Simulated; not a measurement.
# Cl: a trial structure relaxed, part 3 of 4

The task: take a trial cell of Cl to zero force and stress.

DFT PBE, scalar-relativistic, plane waves, PAW.

## 8. Rough relaxation on the coarse mesh (after the kick)

Contents of input.yaml:

```yaml
crystal:
  lattice:
    - [2.3142833215, 0.0, 0.0]
    - [-0.0015485329, 6.6401580462, 0.0]
    - [-0.5577918892, -0.5313102852, 7.9068234753]
  atoms:
    - { symbol: Cl, position: [0.494401913, 0.7261370065, 0.7563168857] }
    - { symbol: Cl, position: [0.5116396674, 0.7700301853, 0.2588519622] }
    - { symbol: Cl, position: [0.4883603326, 0.2299698147, 0.7411480378] }
    - { symbol: Cl, position: [0.505598087, 0.2738629935, 0.2436831143] }
basis:
  ecutwfc: 420
kpoints:
  mp_grid: { grid: [8, 4, 2] }
hamiltonian:
  xc: pbe
scf:
  occupations: { method: gaussian, width: 0.1 }
  lower_state_search: "off"
output:
  forces: true
  stress: true
  eigenvalues: true
relax:
  adjacent_minimum: "off"
  f_tol: 0.04
  max_steps: 70
  cell: { stress_tol: 0.4 }
```

Launch:

```sh
$ dft run input.yaml --threads 1 --pin off --max-ram 2560MiB --backend cpu --events-out ev --progress --plain --runs-dir out
```

Standard output:

```text
Warning: RAYON_NUM_THREADS=1 ignored (pool sized by the plan → 1); use --threads N
Engine: dft, aarch64-unknown-linux-gnu
Pseudopotentials: kind: paw
Pseudopotential: Cl, paw, valence charge 7, recommended cutoff 420 eV (normal), Cl.paw
Functional definition: PBE
  parameter kappa = 0.804
  parameter beta = 0.06672455060314922
  exchange = pbe_x(kappa = kappa, mu = beta*pi^2/3)
  correlation = pbe_c(beta = beta)
Crystal: 4 atoms, lattice volume = 121.506 Å³
Basis set: ecut = 420 eV, 2351 PW (Γ), exchange–correlation on 32×90×108 points (8 copies of the dense FFT grid, shifted against one another)
Bands: 18, of which v1, the nominal top of the filled ones, is band 14 counted from 1 (13 counted from 0)
Symmetry: 2 space group operations
Space group: P-1 (ITA 2), of the structure as read, at distance tolerance 5.0e-5 Å
k-points: 36 of 64
Non-local potential: Cl, projectors of the file, l = 0: 2, l = 1: 2, l = 2: 2
PAW form: soft (Blöchl's): semilocal exchange-correlation on the pseudo side does not see the compensation charge
PAW one-centre angular grid: Cl, 110 points (default); XC on 64 Gauss nodes
Initial density: superposition of atomic densities (neutral atoms: chi_scale 0, normalization atom), corrected by the library's trained network
Initial wavefunctions: pseudopotential atomic-orbital guess
Functional: x = pbe(κ = 0.804, μ = 0.2195149727645171), c = pbe(β = 0.06672455060314922)
SCF iter   1: F=—  HF=-4317.510617 eV  |F-HF|=—  |Δ(HF+E_count)|=         —  Δρ=8.13e-3  dr2=4.73e-2  ethr=1.77e-3  ⟨swp⟩=6.4  Hψ=3522  notcnv=0
preconditioner: auto → LDOS  [metal: Δε(μ)=0.017 eV  Ē_g=11.093 eV  σ=0.100 eV  W_gap=0.10  n_scr=20 (ndim 8)  ℏωp=17.8 eV  f_vac=0.178  D(μ)=3.49/eV (n_scr^D=20)  β→1.0]
SCF iter   2: F=—  HF=-4317.491980 eV  |F-HF|=—  |Δ(HF+E_count)|=   1.86e-2  Δρ=2.18e-3  dr2=4.07e-3  ethr=1.69e-4  ⟨swp⟩=2.0  Hψ=1557  notcnv=0  defer=27
SCF iter   3: F=—  HF=-4317.490445 eV  |F-HF|=—  |Δ(HF+E_count)|=   1.53e-3  Δρ=2.70e-4  dr2=6.00e-5  ethr=1.45e-5  ⟨swp⟩=2.6  Hψ=1064  notcnv=0  defer=27
SCF iter   4: F=—  HF=-4317.490501 eV  |F-HF|=—  |Δ(HF+E_count)|=   5.58e-5  Δρ=6.88e-5  dr2=5.31e-6  ethr=2.14e-7  ⟨swp⟩=2.4  Hψ=1106  notcnv=0  defer=27
SCF iter   5: F=—  HF=-4317.490502 eV  |F-HF|=—  |Δ(HF+E_count)|=   5.19e-7  Δρ=2.26e-5  dr2=8.48e-7  ethr=1.90e-8  ⟨swp⟩=2.0  Hψ=969  notcnv=0  defer=27
SCF iter   6: F=-4317.490501 eV  HF=-4317.490501 eV  |F-HF|=2.58e-8  |Δ(HF+E_count)|=   1.52e-7  Δρ=4.37e-6  dr2=1.55e-8  ethr=3.57e-10  ⟨swp⟩=4.8  Hψ=3146  notcnv=0
SCF 1 converged in 6 iterations: F = -4317.490501 eV  dr2 = 1.55e-8
relax step   1: F+E_penalty+E_count = -4317.49050146 eV  Δ(F+E_penalty+E_count) = +0.000e0 eV  max|allowed force component| = 2.237e-2 eV/Å  Δτ_max = 0.0000 Å  P = +0.173 GPa  Ω = 121.506 Å³  (6 SCF iters, dr2 threshold 1.00e-7 eV, accepted)
Crystal: 4 atoms, lattice volume = 123.560 Å³
Basis set: ecut = 420 eV, 2391 PW (Γ), exchange–correlation on 32×90×108 points (8 copies of the dense FFT grid, shifted against one another)
Initial density: handed on by an earlier stage of this run
Initial wavefunctions: those handed on with the density
iter 1 solved again at ethr=9.62e-5 eV; its pass at ethr=3.10e-3 eV (dr2=2.69e-2 eV) is discarded
SCF iter   1: F=—  HF=-4317.493189 eV  |F-HF|=—  |Δ(HF+E_count)|=         —  Δρ=7.38e-3  dr2=2.75e-2  ethr=9.62e-5  ⟨swp⟩=1.0  Hψ=4026  notcnv=0
preconditioner: auto → LDOS  [metal: Δε(μ)=0.019 eV  Ē_g=11.053 eV  σ=0.100 eV  W_gap=0.11  n_scr=20 (ndim 8)  ℏωp=17.7 eV  f_vac=0.171  D(μ)=3.14/eV (n_scr^D=20)  β→1.0]
SCF iter   2: F=—  HF=-4317.492389 eV  |F-HF|=—  |Δ(HF+E_count)|=   8.00e-4  Δρ=2.85e-3  dr2=1.68e-2  ethr=9.62e-5  ⟨swp⟩=2.0  Hψ=1114  notcnv=0
SCF iter   3: F=—  HF=-4317.487469 eV  |F-HF|=—  |Δ(HF+E_count)|=   4.92e-3  Δρ=6.97e-4  dr2=8.43e-4  ethr=5.98e-5  ⟨swp⟩=2.0  Hψ=1000  notcnv=0
SCF iter   4: F=—  HF=-4317.487285 eV  |F-HF|=—  |Δ(HF+E_count)|=   1.83e-4  Δρ=1.04e-4  dr2=1.10e-5  ethr=3.01e-6  ⟨swp⟩=2.0  Hψ=1049  notcnv=0
SCF iter   5: F=—  HF=-4317.487326 eV  |F-HF|=—  |Δ(HF+E_count)|=   4.13e-5  Δρ=2.64e-5  dr2=6.54e-7  ethr=3.93e-8  ⟨swp⟩=2.0  Hψ=1066  notcnv=0
SCF iter   6: F=-4317.487327 eV  HF=-4317.487328 eV  |F-HF|=1.96e-8  |Δ(HF+E_count)|=   1.02e-6  Δρ=7.46e-6  dr2=8.81e-8  ethr=1.43e-9  ⟨swp⟩=5.8  Hψ=2964  notcnv=0
SCF 2 converged in 6 iterations: F = -4317.487327 eV  dr2 = 8.81e-8
relax step   2: F+E_penalty+E_count = -4317.48732749 eV  Δ(F+E_penalty+E_count) = +3.174e-3 eV  max|allowed force component| = 6.230e-2 eV/Å  Δτ_max = 0.1048 Å  P = +0.145 GPa  Ω = 123.560 Å³  energy of the carried Pulay correction = -1.809e-5 eV  (6 SCF iters, dr2 threshold 4.00e-7 eV, rejected (line search))
Crystal: 4 atoms, lattice volume = 123.061 Å³
Basis set: ecut = 420 eV, 2381 PW (Γ), exchange–correlation on 32×90×108 points (8 copies of the dense FFT grid, shifted against one another)
iter 1 solved again at ethr=6.33e-5 eV; its pass at ethr=3.10e-3 eV (dr2=1.77e-2 eV) is discarded
SCF iter   1: F=—  HF=-4317.500363 eV  |F-HF|=—  |Δ(HF+E_count)|=         —  Δρ=5.95e-3  dr2=1.77e-2  ethr=6.33e-5  ⟨swp⟩=1.0  Hψ=3889  notcnv=0
preconditioner: auto → LDOS  [metal: Δε(μ)=0.038 eV  Ē_g=11.069 eV  σ=0.100 eV  W_gap=0.21  n_scr=20 (ndim 8)  ℏωp=17.7 eV  f_vac=0.167  D(μ)=2.51/eV (n_scr^D=16)  β→1.0]
SCF iter   2: F=—  HF=-4317.499345 eV  |F-HF|=—  |Δ(HF+E_count)|=   1.02e-3  Δρ=2.27e-3  dr2=1.03e-2  ethr=6.31e-5  ⟨swp⟩=2.1  Hψ=1156  notcnv=0
SCF iter   3: F=—  HF=-4317.496326 eV  |F-HF|=—  |Δ(HF+E_count)|=   3.02e-3  Δρ=5.74e-4  dr2=6.70e-4  ethr=3.68e-5  ⟨swp⟩=2.0  Hψ=1002  notcnv=0
SCF iter   4: F=—  HF=-4317.496163 eV  |F-HF|=—  |Δ(HF+E_count)|=   1.63e-4  Δρ=8.68e-5  dr2=8.06e-6  ethr=2.39e-6  ⟨swp⟩=2.0  Hψ=992  notcnv=0
SCF iter   5: F=—  HF=-4317.496236 eV  |F-HF|=—  |Δ(HF+E_count)|=   7.34e-5  Δρ=1.92e-5  dr2=3.36e-7  ethr=2.88e-8  ⟨swp⟩=2.1  Hψ=1110  notcnv=0
SCF iter   6: F=—  HF=-4317.496238 eV  |F-HF|=—  |Δ(HF+E_count)|=   2.21e-6  Δρ=6.21e-6  dr2=4.19e-8  ethr=1.20e-9  ⟨swp⟩=2.0  Hψ=1018  notcnv=0
SCF iter   7: F=-4317.496238 eV  HF=-4317.496238 eV  |F-HF|=9.14e-10  |Δ(HF+E_count)|=   3.74e-8  Δρ=1.03e-6  dr2=1.28e-9  ethr=9.14e-12  ⟨swp⟩=3.4  Hψ=2835  notcnv=0
SCF 3 converged in 7 iterations: F = -4317.496238 eV  dr2 = 1.28e-9
relax step   3: F+E_penalty+E_count = -4317.49623827 eV  Δ(F+E_penalty+E_count) = -5.737e-3 eV  max|allowed force component| = 5.150e-3 eV/Å  Δτ_max = 0.0231 Å  P = +0.066 GPa  Ω = 123.061 Å³  energy of the carried Pulay correction = -1.372e-5 eV  (7 SCF iters, accepted)
[... from here on, the SCF cycles and remarks between the steps are left out ...]
relax step   4: F+E_penalty+E_count = -4317.50037694 eV  Δ(F+E_penalty+E_count) = -4.139e-3 eV  max|allowed force component| = 6.707e-3 eV/Å  Δτ_max = 0.0493 Å  P = -0.029 GPa  Ω = 124.911 Å³  energy of the carried Pulay correction = -2.984e-5 eV  (7 SCF iters, accepted)
relax step   5: F+E_penalty+E_count = -4317.50797908 eV  Δ(F+E_penalty+E_count) = -7.602e-3 eV  max|allowed force component| = 1.128e-2 eV/Å  Δτ_max = 0.1464 Å  P = -0.084 GPa  Ω = 127.274 Å³  energy of the carried Pulay correction = -5.016e-5 eV  (8 SCF iters, accepted)
relax step   6: F+E_penalty+E_count = -4317.50287258 eV  Δ(F+E_penalty+E_count) = +5.106e-3 eV  max|allowed force component| = 7.268e-2 eV/Å  Δτ_max = 0.1955 Å  P = +0.154 GPa  Ω = 130.085 Å³  energy of the carried Pulay correction = -7.402e-5 eV  (6 SCF iters, dr2 threshold 4.00e-7 eV, rejected (line search))
relax step   7: F+E_penalty+E_count = -4317.51078931 eV  Δ(F+E_penalty+E_count) = -2.810e-3 eV  max|allowed force component| = 1.287e-2 eV/Å  Δτ_max = 0.0557 Å  P = +0.575 GPa  Ω = 128.776 Å³  energy of the carried Pulay correction = -6.378e-5 eV  (8 SCF iters, accepted)
relax step   8: F+E_penalty+E_count = -4317.51919071 eV  Δ(F+E_penalty+E_count) = -8.401e-3 eV  max|allowed force component| = 6.575e-3 eV/Å  Δτ_max = 0.0456 Å  P = +0.251 GPa  Ω = 131.993 Å³  energy of the carried Pulay correction = -9.015e-5 eV  (6 SCF iters, dr2 threshold 4.00e-7 eV, accepted)
relax step   9: F+E_penalty+E_count = -4317.52551304 eV  Δ(F+E_penalty+E_count) = -6.322e-3 eV  max|allowed force component| = 9.030e-3 eV/Å  Δτ_max = 0.0925 Å  P = +0.131 GPa  Ω = 136.302 Å³  energy of the carried Pulay correction = -1.248e-4 eV  (6 SCF iters, dr2 threshold 4.00e-7 eV, accepted)
relax step  10: F+E_penalty+E_count = -4317.51649360 eV  Δ(F+E_penalty+E_count) = +9.019e-3 eV  max|allowed force component| = 5.374e-2 eV/Å  Δτ_max = 0.1230 Å  P = -0.158 GPa  Ω = 139.497 Å³  energy of the carried Pulay correction = -1.493e-4 eV  (9 SCF iters, rejected (line search))
relax step  11: F+E_penalty+E_count = -4317.52503293 eV  Δ(F+E_penalty+E_count) = +4.801e-4 eV  max|allowed force component| = 8.703e-3 eV/Å  Δτ_max = 0.0511 Å  P = -0.231 GPa  Ω = 138.781 Å³  energy of the carried Pulay correction = -1.439e-4 eV  (8 SCF iters, rejected (line search))
relax step  12: F+E_penalty+E_count = -4317.52648041 eV  Δ(F+E_penalty+E_count) = -9.674e-4 eV  max|allowed force component| = 2.186e-3 eV/Å  Δτ_max = 0.0244 Å  P = +0.017 GPa  Ω = 137.496 Å³  energy of the carried Pulay correction = -1.341e-4 eV  (7 SCF iters, accepted)
Basis set: ecut = 420 eV, 2677 PW (Γ), exchange–correlation on 32×108×108 points (8 copies of the dense FFT grid, shifted against one another)
Initial wavefunctions: pseudopotential atomic-orbital guess (no wavefunctions were taken with the density)
iter 1 solved again at ethr=2.23e-7 eV; its pass at ethr=3.10e-3 eV (dr2=6.23e-5 eV) is discarded
SCF iter   1: F=—  HF=-4317.528702 eV  |F-HF|=—  |Δ(HF+E_count)|=         —  Δρ=2.24e-4  dr2=7.61e-6  ethr=2.23e-7  ⟨swp⟩=3.0  Hψ=5304  notcnv=0
preconditioner: auto → LDOS  [insulator: Δε(μ)=0.210 eV  Ē_g=11.033 eV  σ=0.100 eV  W_gap=0.85  n_scr=20 (ndim 8)  ℏωp=16.8 eV  f_vac=0.233  D(μ)=0.51/eV (n_scr^D=2)  ε∞_Penn≈3.3  β→1.0]
SCF iter   2: F=—  HF=-4317.529205 eV  |F-HF|=—  |Δ(HF+E_count)|=   5.03e-4  Δρ=1.48e-5  dr2=1.72e-7  ethr=2.72e-8  ⟨swp⟩=2.0  Hψ=1146  notcnv=0
SCF iter   3: F=—  HF=-4317.529210 eV  |F-HF|=—  |Δ(HF+E_count)|=   4.37e-6  Δρ=4.11e-6  dr2=4.20e-8  ethr=6.13e-10  ⟨swp⟩=2.0  Hψ=1144  notcnv=0
SCF iter   4: F=—  HF=-4317.529210 eV  |F-HF|=—  |Δ(HF+E_count)|=   5.74e-9  Δρ=1.51e-6  dr2=7.76e-9  ethr=1.50e-10  ⟨swp⟩=2.8  Hψ=1164  notcnv=0
SCF iter   5: F=-4317.529210 eV  HF=-4317.529210 eV  |F-HF|=3.18e-11  |Δ(HF+E_count)|=  9.46e-10  Δρ=1.79e-7  dr2=5.76e-11  ethr=9.14e-12  ⟨swp⟩=5.1  Hψ=2533  notcnv=0
SCF 13 converged in 5 iterations: F = -4317.529210 eV  dr2 = 5.76e-11
relax step  13: F+E_penalty+E_count = -4317.52920961 eV  Δ(F+E_penalty+E_count) = -2.729e-3 eV  max|allowed force component| = 1.978e-3 eV/Å  Δτ_max = 0.0000 Å  P = +0.050 GPa  Ω = 137.496 Å³  stress off target by 9.90e-2 GPa  SCF on the basis re-selected at this cell (its energy is not comparable with the rows above)  (5 SCF iters)
basis re-selected at this cell: Δ(F+E_penalty+E_count) = -2.729e-3 eV, ΔP = +0.033 GPa vs the last step (what re-selecting the basis moved, of the pressure what is left beyond the Pulay correction that the steps carried, after the strain that the cell walked since its last selection, with what the two solves' SCF thresholds leave and, on support functions, any second-order correction that the steps lacked; it is no measure of the basis error at this ecutwfc). The dense FFT grid was sized anew with the basis: this SCF ran on 16×54×54 points, the steps before it on 16×45×54, so part of this shift can come from that change (see relax.cell in the input reference). This SCF's stress stands 9.90e-2 GPa from its target on what of the cell is left free (relax.cell.stress_tol is 4.00e-1 GPa) and its largest allowed force component is 1.98e-3 eV/Å (relax.f_tol is 4.00e-2 eV/Å): within both
SCF converged after 5 iterations
Free energy (F): -4317.529210 eV
Harris-Foulkes:  -4317.529210 eV  (|F-HF|=3.18e-11)
Internal energy: -4317.526652 eV  (E = F + TS)
E sigma→0 (E₀):  -4317.527931 eV
Entropy (-TS):   -0.002557 eV (-0.639 meV/atom)
Fermi energy:    -0.850285 eV
--- Per-component energies (eV) ---
  E_band       = -180.547624
  E_kinetic    = 635.733336
  E_local      = -1389.239874  (includes V_loc(G=0)·N_el)
  E_nonlocal   = 114.711776
  E_hartree    = 462.601791
  E_xc         = -424.087392
  E_vxc        = -482.065672  (∫ρ·V_xc dr)
  E_paw        = -2634.753742  (= ΣΔE_a)
  E_vpaw       = 15.108802  (= ΣTr[D̂ρ^β])
  E_aug_tail   = 0.000376  (compensation charges beyond the density's cutoff)
  E_ewald      = -1082.492924
  E_smearing   = -0.002557  (= −TS)
  E_closure    = 0.000000  (closes the sum)
  Σ components = -4317.529210   (vs F -4317.529210, Δ=0.00e0)
--- Forces (eV/Å), atoms counted from 1 ---
  atom   1  Cl     0.00073300     0.00169984    -0.00092335
  atom   2  Cl    -0.00122604     0.00197840     0.00136484
  atom   3  Cl     0.00122604    -0.00197840    -0.00136484
  atom   4  Cl    -0.00073300    -0.00169984     0.00092335
  max |Σ_I F_I| component: 0.00e0 eV/Å
--- Stress (GPa, compression-positive) ---
        0.021807       0.002506      -0.009268
        0.002506       0.098326      -0.005814
       -0.009268      -0.005814       0.029134
  P = ⅓ Tr σ = 0.0498 GPa (0.498 kbar)
--- Band table (eV; the first three rows and the last of 36) ---
  k-point 0: bands = ["-16.7463", "-16.6308", "-16.6169", "-16.5092", "-4.3651", "-4.3164", "-4.1545", "-4.0618", "-3.2304", "-3.1382", "-3.0996", "-3.0274", "3.9470", "3.9798", "3.9836", "4.0149", "4.8922", "6.4056"]
  k-point 1: bands = ["-16.7333", "-16.6445", "-16.6062", "-16.5204", "-4.3318", "-4.1914", "-4.1102", "-3.9034", "-3.5029", "-3.2999", "-3.1298", "-3.0358", "3.9495", "3.9773", "3.9858", "4.0128", "5.8796", "5.9809"]
  k-point 2: bands = ["-16.7342", "-16.6298", "-16.6196", "-16.5210", "-4.2898", "-4.2346", "-4.0994", "-4.0297", "-3.3178", "-3.2182", "-3.1827", "-3.1117", "3.9500", "3.9805", "3.9827", "4.0120", "5.2058", "6.5415"]
  k-point 35: bands = ["-12.8208", "-12.7569", "-12.7414", "-12.6785", "-7.2569", "-7.1985", "-7.1828", "-7.1261", "-1.1438", "-1.0921", "-1.0850", "-1.0151", "-0.7524", "-0.6838", "-0.6774", "-0.6226", "8.0442", "8.2642"]
--- Relaxed structure (12 steps of the walk, 8 accepted, 1 SCFs on fresh bases) ---
  F+E_penalty+E_count = -4317.52920961 eV   max|allowed force component| = 1.978e-3 eV/Å   (the final SCF, on the basis selected at the relaxed cell)
  cell:  # Å, volume = 137.4960 Å³
    - [2.3010893397874406, -0.0005598628081034149, 0.05975138539278098]
    - [-0.00314606686694568, 7.588502030970483, -0.011663864366687477]
    - [-0.3503407923101315, -0.6208980162639652, 7.865942799601596]
  atoms:
    - { symbol: Cl, position: [0.48343436615881363, 0.746244584235332, 0.7743432093649921] }
    - { symbol: Cl, position: [0.5165297695493906, 0.7873945573637651, 0.2226786622573677] }
    - { symbol: Cl, position: [0.48347023045060944, 0.21260544263623488, 0.7773213377426323] }
    - { symbol: Cl, position: [0.5165656338411865, 0.2537554157646683, 0.22565679063500793] }
```

It took 1.9 min on 1 thread of Arm Neoverse N1, shared host; peak memory 0.37 GiB.

Step by step:

| step | E - E(step 1) (eV/cell) | largest force component (eV/Å) | pressure (GPa) | volume (Å³) |
| --- | --- | --- | --- | --- |
| 1 | 0.0000 | 0.0224 | 0.17 | 121.51 |
| 2 | 0.0032 | 0.0623 | 0.15 | 123.56 |
| 3 | -0.0057 | 0.0052 | 0.07 | 123.06 |
| 4 | -0.0099 | 0.0067 | -0.03 | 124.91 |
| 5 | -0.0175 | 0.0113 | -0.08 | 127.27 |
| 6 | -0.0124 | 0.0727 | 0.15 | 130.09 |
| 7 | -0.0203 | 0.0129 | 0.58 | 128.78 |
| 8 | -0.0287 | 0.0066 | 0.25 | 131.99 |
| 9 | -0.0350 | 0.0090 | 0.13 | 136.30 |
| 10 | -0.0260 | 0.0537 | -0.16 | 139.50 |
| 11 | -0.0345 | 0.0087 | -0.23 | 138.78 |
| 12 | -0.0360 | 0.0022 | 0.02 | 137.50 |
| 13 | -0.0387 | 0.0020 | 0.05 | 137.50 |

Step 1 is the start. Step 13 repeats the geometry before it on a plane-wave basis chosen anew for that cell, so its energy need not be comparable with the rows above. Steps 2, 6, 10, 11 were tried and not accepted.

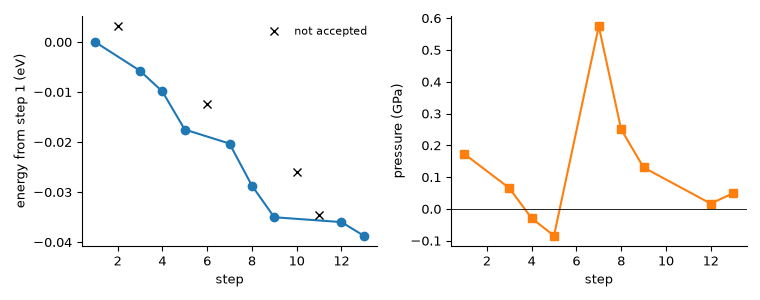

Energy and pressure along the relaxation.

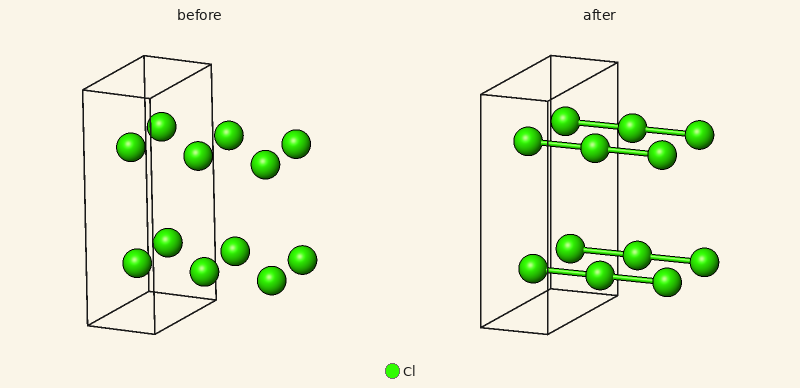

The structure before (left) and after (right) the relaxation, drawn at the same scale.

|  | before | after | change |
| --- | --- | --- | --- |
| a (Å) | 2.314 | 2.302 | -0.5 % |
| b (Å) | 6.640 | 7.589 | +14.3 % |
| c (Å) | 7.944 | 7.898 | -0.6 % |
| α (°) | 93.83 | 94.60 | +0.8 % |
| β (°) | 94.03 | 91.06 | -3.2 % |
| γ (°) | 90.01 | 90.04 | 0.0 % |
| volume (Å³/atom) | 30.38 | 34.37 | +13.2 % |
| shortest distance (Å) | 2.314 | 2.302 | -0.5 % |
| space group (0.01 Å) | P-1 | P-1 | same |

The end holds layers, chains or molecules that no bond joins, and this functional has no dispersion term, so the space between them comes out too large.

Forces and stress were held to the start's 2 operations: a distortion of lower symmetry was not tested.

[end of part 3 of 4]
